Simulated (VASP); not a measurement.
# PtS₂, PtSe₂ and PtTe₂: how the bands change down the column

PtS₂, PtSe₂ and PtTe₂ in single layers of one structure, each calculated in VASP with the PBE functional and spin–orbit coupling. They differ in one element alone, S, Se and Te, which stand in one column of the periodic table. Each panel has its zero at its own valence-band top.

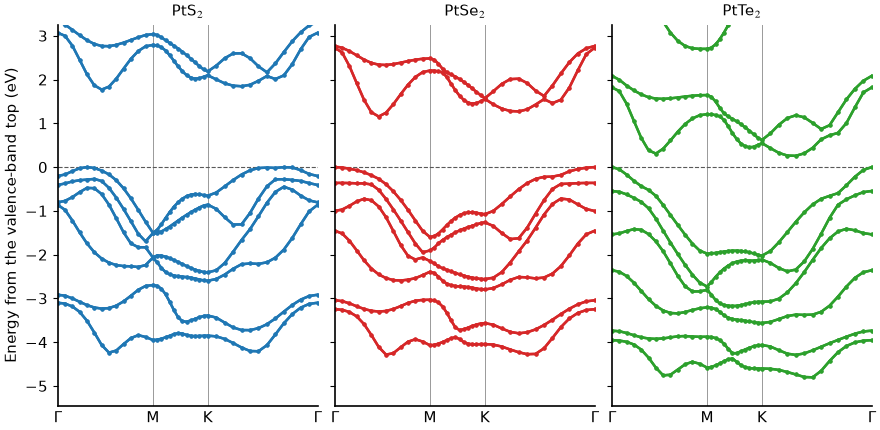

| compound | a (Å) | gap on the path (eV) | kind | valence top | conduction bottom |
| --- | --- | --- | --- | --- | --- |
| PtS₂ | 3.53 | 1.77 | indirect | between Γ and M (about 31 % of the way from Γ) | between Γ and M (about 46 % of the way from Γ) |
| PtSe₂ | 3.70 | 1.15 | indirect | Γ | between Γ and M (about 46 % of the way from Γ) |
| PtTe₂ | 3.97 | 0.26 | indirect | Γ | between K and Γ (about 31 % of the way from K) |

From PtS₂ to PtTe₂ the gap falls at each step, from 1.77 to 0.26 eV. All three gaps are indirect on this path. Spin–orbit coupling is included.

Measured cost of the runs behind these results (VASP, SCF and bands, PBE+D3(BJ), spin-orbit, 3 atoms, cutoff 350 eV), on shared hosts:

| formula | k-mesh | hardware | wall time |
| --- | --- | --- | --- |
| PtS2 | 12×12×1 | 4 MPI ranks of AMD EPYC 7R43 (Zen 3) | 74 s |
| PtSe2 | 9×9×1 | 4 MPI ranks of Intel Xeon 6975P-C (Granite Rapids) | 54 s |
| Te2Pt | 9×9×1 | 4 MPI ranks of Intel Xeon 6975P-C (Granite Rapids) | 45 s |
